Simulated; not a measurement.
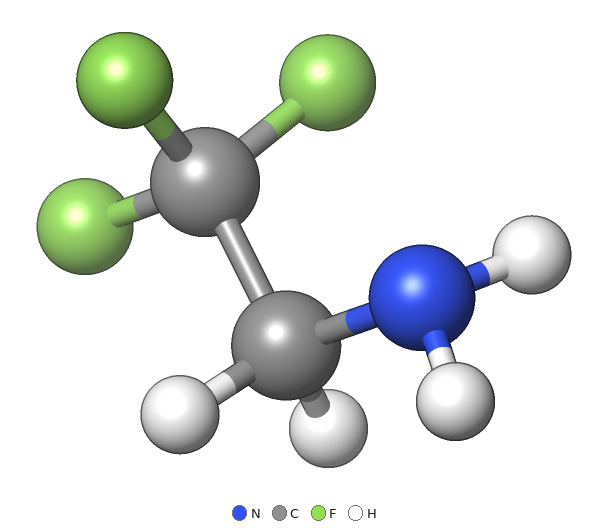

The picture shows the input geometry.

The calculation was set up as follows.

```yaml
crystal:
  periodic: [false, false, false]
  atoms:
    - {symbol: N, position_ang: [0.383057, -1.325808, -0.254398]}
    - {symbol: C, position_ang: [0.288027, -0.091829, 0.485372]}
    - {symbol: C, position_ang: [-0.354037, 0.981886, -0.361965]}
    - {symbol: F, position_ang: [-1.575437, 0.606824, -0.776688]}
    - {symbol: F, position_ang: [0.359177, 1.282713, -1.445909]}
    - {symbol: F, position_ang: [-0.504283, 2.109539, 0.348722]}
    - {symbol: H, position_ang: [-0.520220, -1.771042, -0.344544]}
    - {symbol: H, position_ang: [1.009770, -1.973949, 0.199735]}
    - {symbol: H, position_ang: [-0.291859, -0.135685, 1.418264]}
    - {symbol: H, position_ang: [1.288905, 0.266151, 0.734312]}
basis:
  gaussian: {orbitals: "6-31G*"}
hamiltonian: {xc: {name: r2SCAN}, dispersion: d3bjatm}
md: {timestep: 1 fs, n_steps: 50, ensemble: nve, temperature: 1000, initial_velocities: maxwell_boltzmann, seed: 81}
```

It was started with:

```sh
dft run in.yaml --threads 4 --pin off --events-out ev --progress --plain --max-ram 10444MiB
```

Output (its end):

```
mean field -11773.56966881 eV, -432.6707049166 hartree, gradient 7.3e-6 eV, S^2 0.000000; 1 other end points of the search recorded, 0 dependent functions left out
the calculation of the forces begins
reference -11773.56967353 eV, -432.6707050902 hartree; 25, 25 occupied and 73, 73 virtual orbitals, 1070 factors
md step    50: t =    50.00 fs  T =   387.6 K  F+E_penalty+E_count = -11773.61227503 eV  E_kin = 0.400787 eV  conserved = -11773.21148829 eV  (48 SCF iters, 3 dispersion substeps)
Total energy: -11773.61227975 eV, -432.6722708398 hartree
Atom 0 at     0.407431    -1.409541    -0.126248 Å, force    -2.260208    -1.412427    -2.424160 eV/Å
Atom 1 at     0.307015    -0.101789     0.432718 Å, force     0.270534     0.841680    -0.038872 eV/Å
Atom 2 at    -0.348795     1.020437    -0.402278 Å, force     0.384690    -2.742533    -0.088540 eV/Å
Atom 3 at    -1.567907     0.597457    -0.773544 Å, force    -0.874630     0.017344    -0.737159 eV/Å
Atom 4 at     0.343690     1.387395    -1.491862 Å, force    -0.016189    -0.029034    -0.148277 eV/Å
Atom 5 at    -0.504723     2.059438     0.372659 Å, force    -0.070365     1.695164     0.879642 eV/Å
Atom 6 at    -0.515459    -1.601847    -0.626526 Å, force     1.434479    -0.139342     0.855683 eV/Å
Atom 7 at     0.514556    -2.139810     0.586972 Å, force    -0.097655     0.540563    -0.147430 eV/Å
Atom 8 at    -0.338386    -0.118539     1.352345 Å, force     1.229443     0.670910     0.032615 eV/Å
Atom 9 at     1.356745     0.216353     0.377692 Å, force    -0.000099     0.557675     1.816498 eV/Å
Dipole moment:    -0.087237    -0.263516     0.350617 e Å
```

Self-consistency was reached.

Timing: the calculation behind this (10 atoms in its input) took 58 s (wall time) on 4 threads of Intel Xeon Platinum 8488C. The host was shared with other jobs. The program was a development build.
